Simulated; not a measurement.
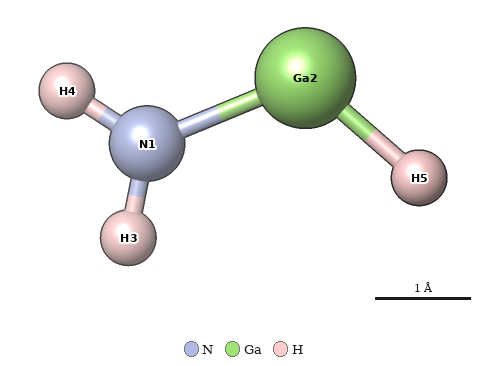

Figure 1. The structure as given in the input (ball-and-stick view, seen on its broad side; atoms are numbered from 1 in the order of the input). Sticks mark near contacts. Bond lengths as drawn: Ga–H 1.60 Å, Ga–N 1.82 Å and H–N 1.01 to 1.02 Å.

Run report: GaNH3, single-point calculation

- system: GaNH3, multiplicity 2, SMILES [NH2][GaH]
- method: BLYP/def2-TZVPP, UKS

The geometry was optimised with PBE0/def2-SVP.

Input file
```yaml
basis:
  gaussian: {orbitals: def2-TZVPP}
crystal:
  periodic: [false, false, false]
  atoms:
    - {symbol: N, position_ang: [-0.209081, -0.679744, 0.065609]}
    - {symbol: Ga, position_ang: [0.818020, 0.783552, 0.419839]}
    - {symbol: H, position_ang: [-0.949954, -0.700221, -0.628152]}
    - {symbol: H, position_ang: [-0.115367, -1.573557, 0.533047]}
    - {symbol: H, position_ang: [0.506182, 2.096170, -0.431843]}
magnetization: {spin_polarized: true, initial_magnetization: 1}
hamiltonian: {xc: {name: BLYP}}
```

Command:
```bash
dft run run.yaml --threads 1 --pin off --max-ram 3480MiB --events-out events.jsonl --progress --plain --runs-dir runs
```

What the program printed
```
Functional definition: BLYP
  name "BLYP"
  parameter beta = 0.0042
  parameter a = 0.04918
  parameter b = 0.132
  parameter c = 0.2533
  parameter d = 0.349
  exchange = b88_x(beta = beta)
  correlation = lyp_c(a = a, b = b, c = c, d = d)
700 factors; their error is unknown
mean field evaluation 1: about -53905.0795 eV, gradient 6.1e1 eV
mean field evaluation 2: about -53822.1312 eV, gradient 1.2e2 eV
mean field evaluation 4: about -53917.6248 eV, gradient 1.2e1 eV
mean field evaluation 8: about -53918.2464 eV, gradient 5.0e-2 eV
mean field evaluation 16: about -53918.2329 eV, gradient 2.7e-5 eV
mean field -53918.23293275 eV, -1981.4585131875 hartree, gradient 2.7e-5 eV, S^2 0.752229; 0 other end points of the search recorded, 0 dependent functions left out
reference -53918.23320793 eV, -1981.4585233004 hartree; 21, 20 occupied and 100, 101 virtual orbitals, 700 factors
Total energy: -53918.23320793 eV, -1981.4585233004 hartree
```

Results in brief

- outcome: converged
- total energy: −1981.458523 hartree
- basis functions: 121
- ⟨S²⟩: 0.752
- SCF solution under orbital rotations: stable
- hardware: 1 thread of Arm Neoverse V1, 24 GiB of memory available, shared host
- wall time: 3.3 s
- peak memory: 0.13 GiB
